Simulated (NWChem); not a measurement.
## Run report: N₂, geometry relaxation (part 1 of 2)

N₂, computed with M06-2X/cc-pVTZ, RKS (NWChem 7.3.0).

The geometry comes from this level: PBE0-D4/def2-TZVP.

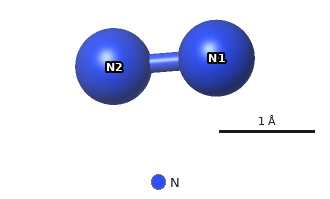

**Figure 1.** The structure as given in the input (ball-and-stick view, seen at an oblique angle; atoms are numbered from 1 in the order of the input).

## Input
```
start work
title "N2 M06-2X"
memory 2200 mb
charge 0
geometry
   N      0.465500    -0.150300     0.239800
   N     -0.465500     0.150300    -0.239800
end
basis spherical bse
   N library cc-pVTZ
end
dft
   xc m06-2x
   grid lebedev 99 14
   convergence energy 1e-08
   maxiter 100
   mulliken
   print low
end
driver
   tight
   maxiter 40
end
task dft optimize
```

Machine: 1 thread of AMD EPYC (Zen 3), 64 GiB of memory available, shared host.

Launched with:
```bash
nwchem work.nw > work.out
```

## What the program printed
```
Northwest Computational Chemistry Package (NWChem) 7.3.0
             --------------------------------------------------------

           Job information
           ---------------

    nwchem branch   = 7.3.0
    use scalapack   = T
    input           = work.nw
    prefix          = work.
    data base       = ./work.db
    status          = startup
    nproc           =        1

           Memory information
           ------------------

    heap     =     72089600 doubles =      550.0 Mbytes
    stack    =     72089597 doubles =      550.0 Mbytes
    global   =    144179200 doubles =     1100.0 Mbytes (distinct from heap & stack)
    total    =    288358397 doubles =     2200.0 Mbytes
    verify   = yes
    hardfail = no

           Directory information
           ---------------------

  0 permanent = .
  0 scratch   = .

                                NWChem Input Module
                                -------------------

                                     N2 M06-2X
                                     ---------

 Scaling coordinates for geometry "geometry" by  1.889725989
 (inverse scale =  0.529177249)

 ORDER OF PRIMARY AXIS IS BEING SET TO 4
 D4H symmetry detected

          ------
          auto-z
          ------
  no constraints, skipping    0.0000000000000000
  no constraints, skipping    0.0000000000000000

                             Geometry "geometry" -> ""
                             -------------------------

 Output coordinates in angstroms (scale by  1.889725989 to convert to a.u.)

  No.       Tag          Charge          X              Y              Z
 ---- ---------------- ---------- -------------- -------------- --------------
    1 N                    7.0000     0.00000000     0.00000000     0.54477920
    2 N                    7.0000     0.00000000     0.00000000    -0.54477920

      Atomic Mass
      -----------

      N                 14.003070

 Effective nuclear repulsion energy (a.u.)      23.7983434932

            Nuclear Dipole moment (a.u.)
            ----------------------------
        X                 Y               Z
 ---------------- ---------------- ----------------
     0.0000000000     0.0000000000     0.0000000000

      Symmetry information
      --------------------

 Group name             D4h
 Group number             28
 Group order              16
 No. of unique centers     1

      Symmetry unique atoms

     1

                                Z-matrix (autoz)
                                --------

 Units are Angstrom for bonds and degrees for angles

      Type          Name      I     J     K     L     M      Value
      ----------- --------  ----- ----- ----- ----- ----- ----------
    1 Stretch                  1     2                       1.08956

            XYZ format geometry
            -------------------
     2
 geometry
 N                     0.00000000     0.00000000     0.54477920
 N                     0.00000000     0.00000000    -0.54477920

 ==============================================================================
                                internuclear distances
 ------------------------------------------------------------------------------
       center one      |      center two      | atomic units |  angstroms
 ------------------------------------------------------------------------------
    2 N                |   1 N                |     2.05897  |     1.08956
 ------------------------------------------------------------------------------
                         number of included internuclear distances:          1
 ==============================================================================

                      Basis "ao basis" -> "" (spherical)
                      -----
  [basis functions not shown]

 Summary of "ao basis" -> "" (spherical)
 ------------------------------------------------------------------------------
       Tag                 Description            Shells   Functions and Types
 ---------------- ------------------------------  ------  ---------------------
 N                          cc-pVTZ                 10       30   4s3p2d1f

                           NWChem Geometry Optimization
                           ----------------------------

                                     N2 M06-2X

  no constraints, skipping    0.0000000000000000
 maximum gradient threshold         (gmax) =   0.000015
 rms gradient threshold             (grms) =   0.000010
 maximum cartesian step threshold   (xmax) =   0.000060
 rms cartesian step threshold       (xrms) =   0.000040
 fixed trust radius                (trust) =   0.300000
 maximum step size to saddle      (sadstp) =   0.100000
 energy precision                  (eprec) =   5.0D-06
 maximum number of steps          (nptopt) =   40
 initial hessian option           (inhess) =    0
 line search option               (linopt) =    1
 hessian update option            (modupd) =    1
 saddle point option              (modsad) =    0
 initial eigen-mode to follow     (moddir) =    0
 initial variable to follow       (vardir) =    0
 follow first negative mode     (firstneg) =    T
 apply conjugacy                    (opcg) =    F
 source of zmatrix                         =   autoz

          -------------------
          Energy Minimization
          -------------------

 Names of Z-matrix variables
    1

 Variables with the same non-blank name are constrained to be equal

 Using diagonal initial Hessian
 Scaling for Hessian diagonals: bonds = 1.00  angles = 0.25  torsions = 0.10

          --------
          Step   0
          --------

                         Geometry "geometry" -> "geometry"
                         ---------------------------------

 Output coordinates in angstroms (scale by  1.889725989 to convert to a.u.)

  No.       Tag          Charge          X              Y              Z
 ---- ---------------- ---------- -------------- -------------- --------------
    1 N                    7.0000     0.00000000     0.00000000     0.54477920
    2 N                    7.0000     0.00000000     0.00000000    -0.54477920

      Atomic Mass
      -----------

      N                 14.003070

 Effective nuclear repulsion energy (a.u.)      23.7983434932

            Nuclear Dipole moment (a.u.)
            ----------------------------
        X                 Y               Z
 ---------------- ---------------- ----------------
     0.0000000000     0.0000000000     0.0000000000

      Symmetry information
      --------------------

 Group name             D4h
 Group number             28
 Group order              16
 No. of unique centers     1

      Symmetry unique atoms

     1

                                 NWChem DFT Module
                                 -----------------

                                     N2 M06-2X

  Caching 1-el integrals

 !! scf_movecs_sym_adapt:   12 vectors were symmetry contaminated

  Symmetry fudging

 !! scf_movecs_sym_adapt:   12 vectors were symmetry contaminated

   Time after variat. SCF:      0.3

     ---------------------------------------------
      Total Density - Mulliken Population Analysis
     ---------------------------------------------

    Atom       Charge   Shell Charges
 -----------   ------   -------------------------------------------------------
    1 N    7     7.00   1.95  0.24  1.00  0.59  0.88  1.55  0.72  0.02  0.05  0.01
    2 N    7     7.00   1.95  0.24  1.00  0.59  0.88  1.55  0.72  0.02  0.05  0.01
   Time prior to 1st pass:      0.3

           Memory utilization after 1st SCF pass:
           Heap Space remaining (MW):       38.26            38262224
          Stack Space remaining (MW):       72.09            72089188

   convergence    iter        energy       DeltaE   RMS-Dens  Diis-err    time
 ---------------- ----- ----------------- --------- --------- ---------  ------
 d= 0,ls=0.0,diis     1   -109.5191096897 -1.33D+02  3.05D-03  1.71D-01     0.6
 d= 0,ls=0.0,diis     2   -109.5306582613 -1.15D-02  1.15D-03  2.69D-02     0.8
 d= 0,ls=0.0,diis     3   -109.5328453572 -2.19D-03  1.90D-04  7.35D-04     1.1
 d= 0,ls=0.0,diis     4   -109.5329215613 -7.62D-05  2.44D-05  2.77D-06     1.3
 d= 0,ls=0.0,diis     5   -109.5329219723 -4.11D-07  1.09D-06  2.00D-08     1.6
 d= 0,ls=0.0,diis     6   -109.5329219741 -1.77D-09  1.56D-07  2.40D-10     1.8

         Total DFT energy =     -109.532921974112
      One electron energy =     -194.838647109855
           Coulomb energy =       75.180192818775
    Exchange-Corr. energy =      -13.672811176254
 Nuclear repulsion energy =       23.798343493223

 Numeric. integr. density =       14.000000015538

     Total iterative time =      1.5s

                  Occupations of the irreducible representations
                  ----------------------------------------------

                     irrep           alpha         beta
                     --------     --------     --------
                     a1g               3.0          3.0
                     a1u               0.0          0.0
                     a2g               0.0          0.0
                     a2u               2.0          2.0
                     b1g               0.0          0.0
                     b1u               0.0          0.0
                     b2g               0.0          0.0
                     b2u               0.0          0.0
                     eg                0.0          0.0
                     eu                2.0          2.0

     ---------------------------------------------
      Total Density - Mulliken Population Analysis
     ---------------------------------------------

    Atom       Charge   Shell Charges
 -----------   ------   -------------------------------------------------------
    1 N    7     7.00   1.95  0.24  0.97  0.62  0.96  1.54  0.64  0.02  0.05  0.01
    2 N    7     7.00   1.95  0.24  0.97  0.62  0.96  1.54  0.64  0.02  0.05  0.01

     -------------------------------------------
      Total Density - Lowdin Population Analysis
     -------------------------------------------

    Atom       Charge   Shell Charges
 -----------   ------   -------------------------------------------------------
    1 N    7     7.00   1.59  0.46  0.81  0.56  0.91  1.56  0.91  0.02  0.16  0.03
    2 N    7     7.00   1.59  0.46  0.81  0.56  0.91  1.56  0.91  0.02  0.16  0.03

                         DFT ENERGY GRADIENTS

    atom               coordinates                        gradient
                 x          y          z           x          y          z
   1 N       0.000000   0.000000   1.029483    0.000000   0.000000   0.008871
   2 N       0.000000   0.000000  -1.029483    0.000000   0.000000  -0.008871

  no constraints, skipping    0.0000000000000000

@ ---- ---------------- -------- -------- -------- -------- -------- --------
@    0    -109.53292197  0.0D+00  0.00887  0.00887  0.00000  0.00000      3.2

                                Z-matrix (autoz)
                                --------

 Units are Angstrom for bonds and degrees for angles

      Type          Name      I     J     K     L     M      Value     Gradient
      ----------- --------  ----- ----- ----- ----- ----- ---------- ----------
    1 Stretch                  1     2                       1.08956    0.00887

  no constraints, skipping    0.0000000000000000
  no constraints, skipping    0.0000000000000000
  no constraints, skipping    0.0000000000000000

                                 NWChem DFT Module
                                 -----------------

                                     N2 M06-2X

  Caching 1-el integrals
   Time after variat. SCF:      3.2

     ---------------------------------------------
      Total Density - Mulliken Population Analysis
     ---------------------------------------------

    Atom       Charge   Shell Charges
 -----------   ------   -------------------------------------------------------
    1 N    7     7.00   1.95  0.24  0.97  0.62  0.96  1.54  0.64  0.02  0.05  0.01
    2 N    7     7.00   1.95  0.24  0.97  0.62  0.96  1.54  0.64  0.02  0.05  0.01
   Time prior to 1st pass:      3.2

           Memory utilization after 1st SCF pass:
           Heap Space remaining (MW):       38.26            38262224
          Stack Space remaining (MW):       72.09            72089188

   convergence    iter        energy       DeltaE   RMS-Dens  Diis-err    time
 ---------------- ----- ----------------- --------- --------- ---------  ------
 d= 0,ls=0.0,diis     1   -109.5328444095 -1.33D+02  1.65D-04  5.23D-04     3.5
 d= 0,ls=0.0,diis     2   -109.5328828822 -3.85D-05  6.27D-05  6.65D-05     3.8
 d= 0,ls=0.0,diis     3   -109.5328881913 -5.31D-06  1.13D-05  2.57D-06     4.0
 d= 0,ls=0.0,diis     4   -109.5328884645 -2.73D-07  2.30D-06  2.28D-08     4.3
 d= 0,ls=0.0,diis     5   -109.5328884673 -2.80D-09  3.26D-07  2.16D-10     4.5

         Total DFT energy =     -109.532888467290
      One electron energy =     -195.141580719235
           Coulomb energy =       75.336476386811
    Exchange-Corr. energy =      -13.682882698726
 Nuclear repulsion energy =       23.955098563861

 Numeric. integr. density =       14.000000013764

     Total iterative time =      1.3s

                  Occupations of the irreducible representations
                  ----------------------------------------------
```

Timing: the NWChem run behind this (2 atoms in its input) took 9.3 s of wall time on one thread of AMD EPYC 7R43 (Zen 3). The machine was shared, so the time is rough.
